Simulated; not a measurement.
# Band structure of Cl-SiSi-Cl chair bilayer

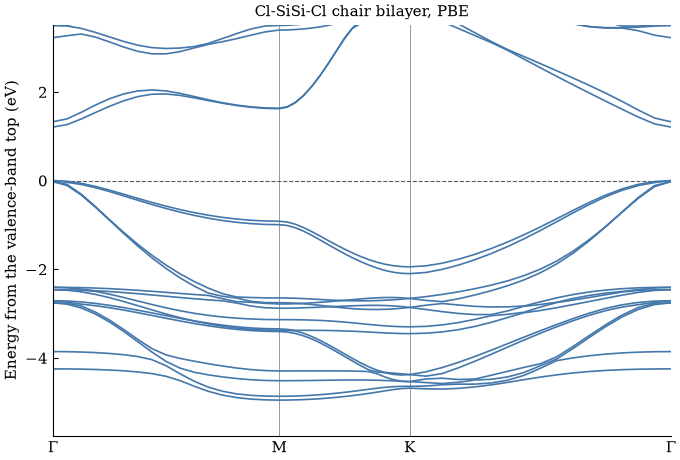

Cl-SiSi-Cl chair bilayer; a = 3.895 Å in the plane. The plot shows bands calculated with the PBE functional (a plane-wave cutoff of 420 eV and 18 × 18 × 1 k-points). Zero is the top of the valence band.

Both band edges lie at Γ on this path. The gap is 1.21 eV and direct on this path, to within 0.01 eV. The uppermost set of filled bands, 14 in number, spans 5.0 eV on these lines. Gaps from PBE tend to fall short of measured ones, often by a third or more.

The run (SCF, bands and DOS, PBE-D3(BJ), SiCl, 8 atoms, k-mesh 18×18×1, cutoff 420 eV) took 81 s on 4 threads of Intel Xeon Platinum 8259CL at 2.50GHz (Skylake/Cascade Lake), shared host.
